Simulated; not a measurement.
# ZrN/WSe2/Mg under bias, part 5 of 5

Aim: the current through ZrN/WSe2/Mg at finite bias, with the potential solved under that bias. The lower electrode is ZrN rock salt(111), the upper one Mg hcp(0001); the barrier is WSe2 2H layers (two layers in the relaxed core). In the first transport cell, after relaxation, the nearest pair of electrode and barrier is Zr–Se at 2.71 Å, along the normal, at the lower face and Mg–Se at 2.76 Å, along the normal, at the upper one. All share a net of side 3.3 Å, which strains the lower electrode by +1.5 %, the upper one by +3.5 % and the barrier by +0.0 %, against typed lattice constants near PBE's. The first steps treat the bulk electrodes alone.

PBE+D3(BJ) DFT, plane waves, PAW files (the session's first sound run).

So far, transmission at the Fermi level (a spin, zone mean): step 6 (T(E) of the junction) 0.0436.

## 7. A check of the settings

This step: PBE DFT, plane waves, PAW files; current against voltage, self-consistent between two reservoirs; changed: scf.occupations.method = "methfessel_paxton", scf.occupations.width = 0.025.

System of this step: ZrN/WSe2/Mg. The cell holds 33 atoms: 8 N, 8 Zr, 4 Se, 2 W and 11 Mg. Cell: a = 3.300 Å, b = 3.300 Å, c = 73.062 Å, α = 90.0°, β = 90.0°, γ = 120.0°. Regions: left electrode, 16 atoms (8 N and 8 Zr); barrier, 6 atoms (4 Se and 2 W); right electrode, 11 atoms (11 Mg). Vacuum lies along c.

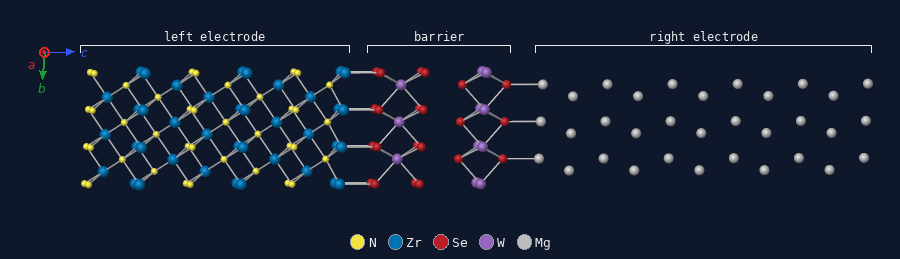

The cell of this step (nitrogen yellow, zirconium blue, selenium red, tungsten purple, magnesium light grey). Bonds to atoms that aren't drawn are left out. 1×3×1 cells are drawn. Some periodic images of atoms are drawn too.

This run repeats an earlier one, its twin (the current run, 6 atomic planes between the electrodes), with two settings changed (scf.occupations.method, scf.occupations.width; files written aside). It is meant to test how much rests on the smearing. Where the input is shown as a difference, that is against the step before, not the twin.

input.yaml

```yaml
crystal:
  lattice:
    - [3.3, 0.0, 0.0]
    - [-1.65, 2.8578838325, 0.0]
    - [0.0, 0.0, 73.0618960475]
  atoms:
    - { symbol: "N", position: [0.0, 0.0, 0.0958091752] }
    - { symbol: Zr, position: [0.33333333, 0.66666667, 0.1134787545] }
    - { symbol: "N", position: [0.66666667, 0.33333333, 0.1311483338] }
    - { symbol: Zr, position: [0.0, 0.0, 0.1488179131] }
    - { symbol: "N", position: [0.33333333, 0.66666667, 0.1664874924] }
    - { symbol: Zr, position: [0.66666667, 0.33333333, 0.1841570717] }
    - { symbol: "N", position: [0.0, 0.0, 0.201826651] }
    - { symbol: Zr, position: [0.33333333, 0.66666667, 0.2194962303] }
    - { symbol: "N", position: [0.66666667, 0.33333333, 0.2371658096] }
    - { symbol: Zr, position: [0.0, 0.0, 0.2548353889] }
    - { symbol: "N", position: [0.33333333, 0.66666667, 0.2725049682] }
    - { symbol: Zr, position: [0.66666667, 0.33333333, 0.2901745475] }
    - { symbol: "N", position: [0.0, 0.0, 0.3078441267] }
    - { symbol: Zr, position: [0.33333333, 0.66666667, 0.325513706] }
    - { symbol: "N", position: [0.66666667, 0.33333333, 0.3431832853] }
    - { symbol: Zr, position: [0.0, 0.0, 0.3573623727] }
    - { symbol: Se, position: [0.0, 0.0, 0.3944368797] }
    - { symbol: W, position: [0.66666667, 0.33333333, 0.4177629288] }
    - { symbol: Se, position: [0.0, 0.0, 0.4406560639] }
    - { symbol: Se, position: [0.66666667, 0.33333333, 0.4815239383] }
    - { symbol: W, position: [0.0, 0.0, 0.5045062824] }
    - { symbol: Se, position: [0.66666667, 0.33333333, 0.527565876] }
    - { symbol: Mg, position: [0.66666667, 0.33333333, 0.5653926524] }
    - { symbol: Mg, position: [0.33333333, 0.66666667, 0.5988091974] }
    - { symbol: Mg, position: [0.66666667, 0.33333333, 0.6327404893] }
    - { symbol: Mg, position: [0.33333333, 0.66666667, 0.6666717813] }
    - { symbol: Mg, position: [0.66666667, 0.33333333, 0.7006030732] }
    - { symbol: Mg, position: [0.33333333, 0.66666667, 0.7345343651] }
    - { symbol: Mg, position: [0.66666667, 0.33333333, 0.7684656571] }
    - { symbol: Mg, position: [0.33333333, 0.66666667, 0.802396949] }
    - { symbol: Mg, position: [0.66666667, 0.33333333, 0.8363282409] }
    - { symbol: Mg, position: [0.33333333, 0.66666667, 0.8702595329] }
    - { symbol: Mg, position: [0.66666667, 0.33333333, 0.9041908248] }
kpoints:
  mp_grid: { grid: [12, 12, 1] }
scf:
  occupations: { method: methfessel_paxton, width: 0.025 }
  max_iter: 150
hamiltonian:
  xc: pbe
output:
  current_voltage:
    bias: [0.5, 1.5, -0.5, -1.5]
    kmesh: [18, 18]
    leads: [[6, 8], [27, 29]]
    electrode_ends: [15, 22]
  write_potential: true
  write_density: true
  volumetric_format: npy
```

Started as:

```sh
dft run input.yaml --threads 4 --pin off --max-ram 16384MiB --backend cpu --events-out ev --progress --plain --runs-dir out
```

Numbers of over 12 decimals in the logs are rounded to 6 here.

Log:

```text
[...]
Crystal: 33 atoms, lattice volume = 689.048 Å³
Basis set: ecut = 420 eV, 13697 PW (Γ)
Bands: 203, of which v1, the nominal top of the filled ones, is band 169 counted from 1 (168 counted from 0)
Symmetry: 6 space group operations
[...]
k-points: 19 of 144 (time reversal used)
[...]
SCF iter   1: F=—  HF=-100381.876320 eV  |F-HF|=—  |Δ(HF+E_count)|=         —  Δρ=2.38e-2  dr2=2.43e3  ethr=1.77e-3  ⟨swp⟩=7.7  Hψ=16416  notcnv=0  defer=146
[...]
SCF iter  21: F=-100376.100278 eV  HF=-100376.100278 eV  |F-HF|=1.01e-8  |Δ(HF+E_count)|=  2.18e-10  S|Δr|=    0.00e0  Δρ=3.85e-7  dr2=1.04e-8  ethr=2.96e-11  ⟨swp⟩=25.4  Hψ=25110  notcnv=0
SCF 1 converged in 21 iterations: F = -100376.100278 eV  dr2 = 1.04e-8
[...]
bias +0 V, iteration  1: dr2 2.37e-1 eV, mean Fermi level 8.3735 eV
bias +0 V, iteration  2: dr2 1.18e-2 eV, mean Fermi level 8.3741 eV
bias +0 V, iteration  3: dr2 2.62e-3 eV, mean Fermi level 8.3753 eV
bias +0 V, iteration  4: dr2 4.02e-4 eV, mean Fermi level 8.3746 eV
bias +0 V, iteration  5: dr2 6.90e-5 eV, mean Fermi level 8.3746 eV
bias +0 V, iteration  6: dr2 1.08e-5 eV, mean Fermi level 8.3745 eV
bias +0 V, iteration  7: dr2 2.59e-6 eV, mean Fermi level 8.3745 eV
bias +0 V, iteration  8: dr2 1.89e-7 eV, mean Fermi level 8.3745 eV
bias +0 V, iteration  9: dr2 7.45e-8 eV, mean Fermi level 8.3745 eV
bias +0.5 V, iteration  1: dr2 1.85e2 eV, mean Fermi level 8.3544 eV
bias +0.5 V, iteration  2: dr2 1.83e1 eV, mean Fermi level 8.3733 eV
bias +0.5 V, iteration  3: dr2 1.24e0 eV, mean Fermi level 8.3920 eV
bias +0.5 V, iteration  4: dr2 1.34e-1 eV, mean Fermi level 8.3942 eV
bias +0.5 V, iteration  5: dr2 3.35e-2 eV, mean Fermi level 8.3967 eV
bias +0.5 V, iteration  6: dr2 8.15e-3 eV, mean Fermi level 8.3973 eV
bias +0.5 V, iteration  7: dr2 1.64e-3 eV, mean Fermi level 8.3974 eV
bias +0.5 V, iteration  8: dr2 4.77e-4 eV, mean Fermi level 8.3971 eV
bias +0.5 V, iteration  9: dr2 8.20e-5 eV, mean Fermi level 8.3969 eV
bias +0.5 V, iteration 10: dr2 9.12e-6 eV, mean Fermi level 8.3967 eV
bias +0.5 V, iteration 11: dr2 1.81e-6 eV, mean Fermi level 8.3967 eV
bias +0.5 V, iteration 12: dr2 1.96e-7 eV, mean Fermi level 8.3967 eV
bias +0.5 V, iteration 13: dr2 4.67e-8 eV, mean Fermi level 8.3967 eV
bias +1.5 V, iteration  1: dr2 1.82e2 eV, mean Fermi level 8.3978 eV
bias +1.5 V, iteration  2: dr2 8.90e0 eV, mean Fermi level 8.4331 eV
bias +1.5 V, iteration  3: dr2 2.70e0 eV, mean Fermi level 8.4398 eV
bias +1.5 V, iteration  4: dr2 1.49e0 eV, mean Fermi level 8.4325 eV
bias +1.5 V, iteration  5: dr2 5.44e-1 eV, mean Fermi level 8.4362 eV
bias +1.5 V, iteration  6: dr2 2.76e-1 eV, mean Fermi level 8.4316 eV
bias +1.5 V, iteration  7: dr2 4.89e-2 eV, mean Fermi level 8.4311 eV
bias +1.5 V, iteration  8: dr2 2.22e-3 eV, mean Fermi level 8.4320 eV
bias +1.5 V, iteration  9: dr2 4.85e-4 eV, mean Fermi level 8.4321 eV
bias +1.5 V, iteration 10: dr2 4.22e-5 eV, mean Fermi level 8.4321 eV
bias +1.5 V, iteration 11: dr2 3.70e-5 eV, mean Fermi level 8.4321 eV
bias +1.5 V, iteration 12: dr2 5.67e-6 eV, mean Fermi level 8.4321 eV
bias +1.5 V, iteration 13: dr2 8.32e-7 eV, mean Fermi level 8.4321 eV
bias +1.5 V, iteration 14: dr2 1.74e-7 eV, mean Fermi level 8.4321 eV
bias +1.5 V, iteration 15: dr2 1.60e-8 eV, mean Fermi level 8.4321 eV
bias -0.5 V, iteration  1: dr2 1.68e-1 eV, mean Fermi level 8.3559 eV
bias -0.5 V, iteration  2: dr2 2.80e-2 eV, mean Fermi level 8.3529 eV
bias -0.5 V, iteration  3: dr2 2.66e-3 eV, mean Fermi level 8.3518 eV
[...]
bias -1.5 V, iteration  4: dr2 5.52e0 eV, mean Fermi level 8.2995 eV
bias -1.5 V, iteration  5: dr2 9.90e-1 eV, mean Fermi level 8.3008 eV
bias -1.5 V, iteration  6: dr2 3.43e-1 eV, mean Fermi level 8.2996 eV
bias -1.5 V, iteration  7: dr2 2.69e-2 eV, mean Fermi level 8.2958 eV
bias -1.5 V, iteration  8: dr2 2.50e-2 eV, mean Fermi level 8.2981 eV
bias -1.5 V, iteration  9: dr2 1.03e-3 eV, mean Fermi level 8.2978 eV
bias -1.5 V, iteration 10: dr2 6.80e-4 eV, mean Fermi level 8.2979 eV
bias -1.5 V, iteration 11: dr2 7.61e-5 eV, mean Fermi level 8.2975 eV
bias -1.5 V, iteration 12: dr2 9.96e-6 eV, mean Fermi level 8.2975 eV
bias -1.5 V, iteration 13: dr2 1.02e-6 eV, mean Fermi level 8.2975 eV
bias -1.5 V, iteration 14: dr2 2.37e-7 eV, mean Fermi level 8.2975 eV
bias -1.5 V, iteration 15: dr2 6.10e-8 eV, mean Fermi level 8.2975 eV
transmission: 195 of 1924 steps passed
transmission: 387 of 1924 steps passed
[...]
transmission: 1961 of 1961 steps passed
[...]
SCF converged after 21 iterations
Stability not checked: this state was not tested for a lower state beside it, because cold or Methfessel-Paxton smearing, or corrected tetrahedra, fill the levels in a way that the test cannot read (fill_not_monotonic; see scf.lower_state_search)
Free energy (F): -100376.100278 eV
[...]
Internal energy: -100376.100547 eV  (E = F + TS)
E sigma→0 (E₀):  -100376.100345 eV
Entropy (-TS):   0.000269 eV (0.008 meV/atom)
Fermi energy:    8.363020 eV
[...]
--- Band table (eV; the first three rows and the last of 19) ---
  k-point 0: bands = [... 165 lower, 8.0234, 8.0234, 8.0491, 8.2375, 8.2375, 8.3897, 8.5537, 8.6717, ... 30 higher]
  k-point 1: bands = [... 165 lower, 7.9359, 8.0726, 8.1064, 8.1175, 8.2963, 8.3860, 8.5900, 8.7147, ... 30 higher]
  k-point 2: bands = [... 165 lower, 7.8895, 7.9644, 8.1519, 8.2309, 8.3711, 8.4968, 8.7201, 8.7739, ... 30 higher]
  k-point 18: bands = [... 165 lower, 8.1388, 8.2694, 8.3158, 8.3290, 8.4750, 8.6376, 8.6393, 8.6618, ... 30 higher]
--- Current–voltage curve ---
[...]
electrodes : end at 26.11 and 41.31 Å
  density    : 258 bands, filled at a thermal energy of 2.585e-2 eV; current at 300 K
[...]
-0.5    -1.2533e-6          -1.3772e-6           -1.2533e-6      1.7160e-11     -0.482          -9.92e-3          104.3   9
      -1.5    -3.7789e-6          -3.8917e-6           -3.7723e-6      6.2088e-10     -1.444          -2.53e-2          113.9   15
  At 0 V the conductance is 4.0585e-6 S, 4.3033e13 S/m².
[...]
```

Run time: 50 min. Hardware: 4 threads of Arm Neoverse V1, shared host; peak memory 5.3 GiB.

Numbers from this step:

| Quantity | Value |
| --- | --- |
| free energy | -100376.1003 eV |
| Fermi energy | 8.363 eV |
| conductance at zero bias | 4.30e13 S/m² |

Checks by voltage:

```csv
bias (V),current density (ampere/m²),current on every other mesh point (ampere),drop across the junction (V),electrons moved,electrons in bound states,"misfit, lower lead (eV)","misfit, upper lead (eV)",iterations
-1.5,-4.01e13,-3.89e-6,-1.444,-0.02534,0.01234,0.1139,0.0399,15
-0.5,-1.33e13,-1.38e-6,-0.4817,-0.009915,9.86e-4,0.1043,0.03233,9
0,0,0,0,0,0,0.1031,0.02855,9
0.5,1.75e13,1.39e-6,0.475,0.008955,0.004123,0.09804,0.01502,13
1.5,6.99e13,6.84e-6,1.43,0.01878,0.05015,0.08603,0.01615,15
```

Cell area 9.431 Å^2. The current through one cell by bias:

```
bias (V)  current through one cell (μA)
   -1.50                          -3.78
   -0.50                          -1.25
    0.00                              0
    0.50                           1.65
    1.50                           6.59
```

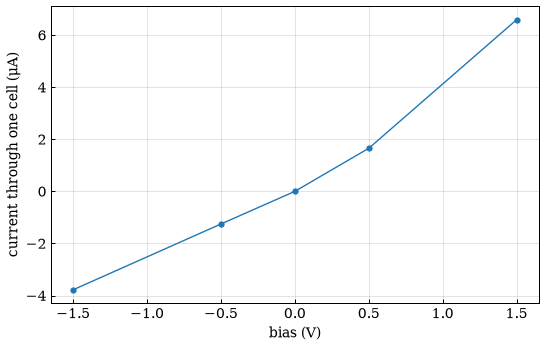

Current through one cell against bias.

Bias 0 V. Table of transmission and channels, zone mean by energy, zero at the mean Fermi level:

| energy (eV) | transmission | channels, left | channels, right |
| --- | --- | --- | --- |
| -0.259 | 0.0178 | 1.35 | 0.799 |
| -0.233 | 0.0196 | 1.35 | 0.799 |
| -0.207 | 0.0212 | 1.35 | 0.744 |
| -0.181 | 0.0240 | 1.35 | 0.744 |
| -0.155 | 0.0265 | 1.31 | 0.744 |
| -0.129 | 0.0302 | 1.31 | 0.744 |
| -0.103 | 0.0351 | 1.31 | 0.818 |
| -0.078 | 0.0390 | 1.31 | 0.818 |
| -0.052 | 0.0446 | 1.35 | 0.855 |
| -0.026 | 0.0478 | 1.39 | 0.855 |
| 0.000 | 0.0523 | 1.39 | 0.873 |
| 0.026 | 0.0564 | 1.39 | 0.873 |
| 0.052 | 0.0606 | 1.41 | 0.861 |
| 0.078 | 0.0650 | 1.43 | 0.861 |
| 0.103 | 0.0704 | 1.44 | 0.880 |
| 0.129 | 0.0782 | 1.41 | 0.917 |
| 0.155 | 0.0832 | 1.41 | 0.935 |
| 0.181 | 0.0914 | 1.43 | 0.954 |
| 0.207 | 0.0863 | 1.46 | 0.972 |
| 0.233 | 0.0939 | 1.46 | 0.935 |
| 0.259 | 0.0716 | 1.48 | 0.935 |

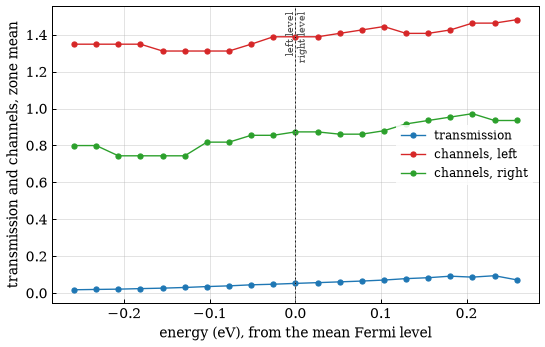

Transmission and channels, zone mean against energy.

Bias 1.5 V. Transmission and channels, zone mean against energy, zero at the mean Fermi level:

| energy (eV) | transmission | channels, left | channels, right |
| --- | --- | --- | --- |
| -1.008 | 5.8e-5 | 0.528 | 0.855 |
| -0.905 | 6.8e-5 | 0.602 | 0.744 |
| -0.801 | 7.1e-5 | 0.620 | 0.818 |
| -0.698 | 8.1e-5 | 0.657 | 0.873 |
| -0.595 | 1.1e-4 | 0.694 | 0.880 |
| -0.491 | 1.5e-4 | 0.694 | 0.972 |
| -0.388 | 2.3e-4 | 0.787 | 1.10 |
| -0.310 | 3.1e-4 | 0.880 | 1.08 |
| -0.207 | 0.00102 | 0.917 | 1.19 |
| -0.103 | 0.00787 | 0.954 | 1.16 |
| 0.000 | 0.00555 | 0.954 | 1.14 |
| 0.103 | 0.0104 | 1.08 | 1.14 |
| 0.207 | 0.0692 | 1.15 | 1.34 |
| 0.310 | 0.127 | 1.18 | 1.38 |
| 0.388 | 0.130 | 1.20 | 1.42 |
| 0.465 | 0.178 | 1.35 | 1.47 |
| 0.491 | 0.181 | 1.35 | 1.42 |
| 0.595 | 0.201 | 1.31 | 1.41 |
| 0.698 | 0.138 | 1.39 | 1.32 |
| 0.801 | 0.0963 | 1.46 | 1.24 |
| 0.905 | 0.0961 | 1.43 | 1.24 |
| 0.957 | 0.129 | 1.46 | 1.47 |
| 1.008 | 0.208 | 1.5 | 1.41 |

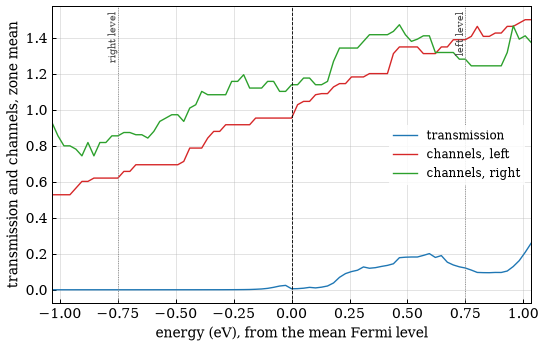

Transmission and channels, zone mean, plotted against energy.

Bias -1.5 V. The transmission and channels, zone mean by energy, zero at the mean Fermi level:

| energy (eV) | transmission | channels, left | channels, right |
| --- | --- | --- | --- |
| -1.008 | 0.0101 | 1.26 | 1.04 |
| -0.905 | 0.0102 | 1.35 | 1.08 |
| -0.853 | 0.0403 | 1.31 | 1.08 |
| -0.801 | 0.0107 | 1.31 | 1.08 |
| -0.698 | 0.00850 | 1.39 | 1.11 |
| -0.595 | 0.0119 | 1.41 | 1.11 |
| -0.491 | 0.0105 | 1.46 | 1.13 |
| -0.388 | 0.00924 | 1.56 | 1.13 |
| -0.310 | 0.00936 | 1.56 | 1.04 |
| -0.207 | 0.00872 | 1.61 | 0.981 |
| -0.103 | 0.00898 | 1.74 | 0.920 |
| 0.000 | 0.00897 | 1.69 | 0.833 |
| 0.103 | 0.0124 | 1.80 | 0.870 |
| 0.207 | 0.0139 | 1.78 | 0.722 |
| 0.310 | 0.0195 | 1.67 | 0.855 |
| 0.388 | 0.0278 | 1.69 | 0.929 |
| 0.414 | 0.0353 | 1.74 | 0.929 |
| 0.491 | 0.0701 | 1.85 | 0.799 |
| 0.569 | 0.111 | 1.94 | 0.744 |
| 0.595 | 0.120 | 1.87 | 0.744 |
| 0.620 | 0.129 | 1.74 | 0.818 |
| 0.698 | 0.126 | 1.74 | 0.855 |
| 0.801 | 0.183 | 1.83 | 0.861 |
| 0.905 | 0.187 | 1.99 | 0.954 |
| 0.982 | 0.196 | 2.01 | 0.935 |
| 1.008 | 0.202 | 1.86 | 1.03 |

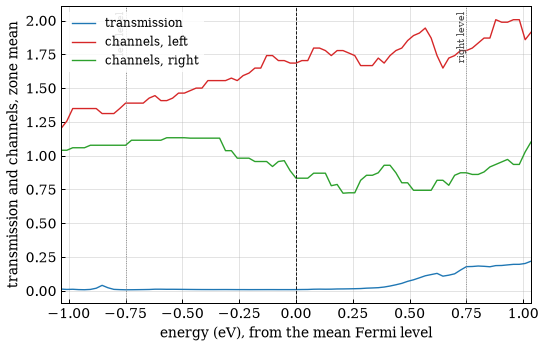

Transmission and channels, zone mean, plotted against energy.

Table of Hartree potential energy less that at 0 V, planar mean by z:

```csv
z (Å),0.5 V (eV),1.5 V (eV),-0.5 V (eV),-1.5 V (eV)
0,-0.0187,-0.0452,0.00418,-0.00473
10,0.270,0.801,-0.271,-0.824
20,0.263,0.781,-0.263,-0.802
30,0.217,0.582,-0.227,-0.549
40,-0.202,-0.598,0.216,0.613
50,-0.215,-0.660,0.221,0.648
60,-0.230,-0.703,0.227,0.666
70,-0.159,-0.458,0.139,0.397
```

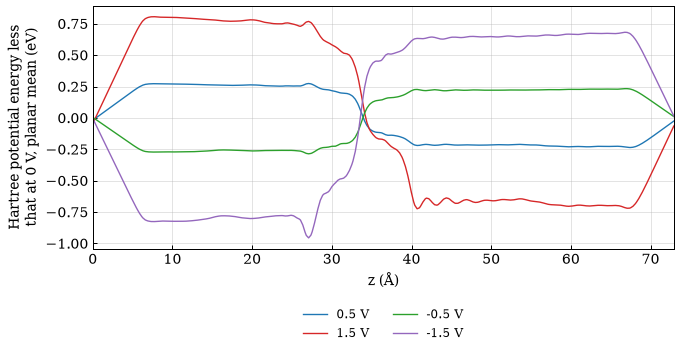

Hartree potential energy less that at 0 V, planar mean, plotted against z.

The zero-bias conductance is 4.3e13 S/m² against 4.1e13 S/m² in the twin: a change of +6 %.

## 8. Summary of results

| Item | Value |
| --- | --- |
| conductance at zero bias | 4.1e13 S/m² |
| current density at -1.5 V | -3.9e13 A/m² |
| current density at -0.5 V | -1.3e13 A/m² |
| current density at +0.5 V | 1.8e13 A/m² |
| current density at +1.5 V | 7.1e13 A/m² |

What this shows: At 1.5 V the junction carries 7.1e13 A/m². Against the linear law (zero-bias conductance times bias) the currents are 0.65 (-1.5 V), 0.62 (-0.5 V), 0.87 (+0.5 V) and 1.2 (+1.5 V) times as large. A transmission of 0.044 across 15 Å is too high for tunnelling deep in a gap, so the spacer works as a low barrier at best. The forward current is 1.4 times the reverse one at ±0.5 V and 1.8 times the reverse one at ±1.5 V. On every other mesh point the current differs by up to 15 %, and the leads' misfit reaches 105 meV; ratios near 1 within such errors aren't resolved. At +1.5 V states bound at the junction, filled by the side they lie on, hold more charge than the bias moved, so the potential there rests on that rule. Between 95 and 96 % of the bias drops across the junction. No spin-orbit coupling, phonons, disorder or image charges enter; the interfaces are ordered, one cell wide and lattice-matched by strain. Semilocal gaps are too small, which can bring a band edge of the barrier nearer to the Fermi level than it is.

[Logs are printed without paths, hosts, clocks, repeated set-up lines and the standing remarks that a program may print on its own settings, such as how far it seeks lower states.]

[Hosts, paths, dates, database ids (printed as entryN), source tags and the programs' standing remarks are cut or masked in the printed files.]
